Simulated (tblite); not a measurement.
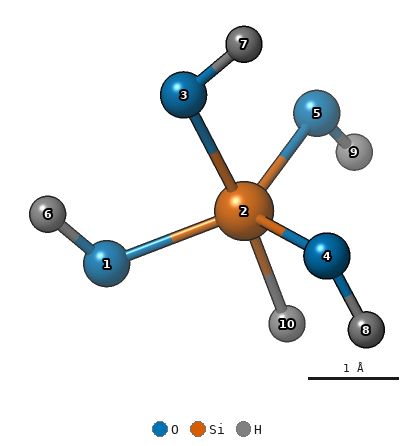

*The structure as given in the input (ball-and-stick view, seen at a tilt; atoms are numbered from 1 in the order of the input).*

Run report: SiH5O4 (charge −1), frequency calculation

System: SiH5O4, charge −1.
Method: GFN2-xTB harmonic vibrations, gas phase (tblite 0.8.0).

Input file
```
{"job": {"kind": "ir", "xc": "GFN2-xTB", "basis": "xTB"}, "charge": -1, "multiplicity": 1}
O      0.014925     1.318363    -1.290416
Si     0.154324    -0.006233    -0.263122
O     -0.797190     0.805556     0.931423
O     -0.930531    -1.321454    -0.286094
O      1.438254    -0.200256     0.840764
H     -0.507576     2.004396    -0.879628
H     -0.918030     0.267567     1.708655
H     -0.726141    -1.942620    -0.978052
H      2.219609    -0.553862     0.427632
H      1.021940    -0.631860    -1.469654
```

The first line tells a small driver script what to run in tblite; the rest is the geometry in Å.

Hardware: 1 CPU thread, shared host.

Run as:
```bash
OMP_NUM_THREADS=1 python <driver script> task.json out
```

The program's output
```
mode    cm-1     km/mol
  1      96.5      0.98
  2     174.5      0.71
  3     275.2      1.39
  4     282.6     85.85
  5     330.9    132.30
  6     353.8     66.22
  7     360.8     49.75
  8     368.5      4.53
  9     457.5    165.94
 10     516.6     16.91
 11     640.0    225.52
 12     717.1    509.34
 13     767.4    293.25
 14     886.9     58.55
 15     940.7    186.39
 16     946.9    352.16
 17     959.0    173.72
 18     989.8     99.92
 19    1053.7    478.64
 20    1267.1    735.51
 21    3665.3      9.92
 22    3713.6      7.07
 23    3714.5      6.00
 24    3719.3      8.84
ZPE 162.680  H(298)-E 185.052  G(298)-E 82.607 kJ/mol  S 343.60 J/(mol K)
```

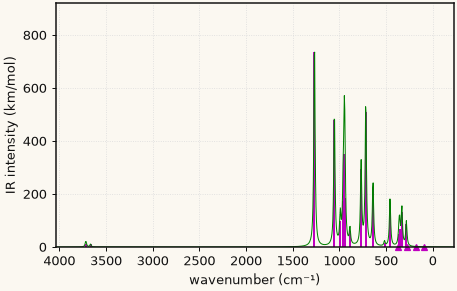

*Harmonic infrared spectrum, unscaled: sticks (degenerate modes added up, dark ones marked on the axis) with a Lorentzian envelope of 16 cm⁻¹ full width, scaled to the tallest stick.*

24 modes from 96 to 3719 cm⁻¹, none imaginary. The strongest line is at 1267 cm⁻¹ (736 km/mol).

Summary

| quantity | value |
| --- | --- |
| outcome | converged |
| total energy | −568.1120 eV |
| zero-point energy | 38.8810 kcal/mol |
| peak memory | 0.37 GiB |

Cost: the GFN2-xTB harmonic vibrations run behind this (10 atoms in its input) took 0.11 s of wall time on one thread of AMD EPYC 9R45. The machine was shared, so the time is rough.
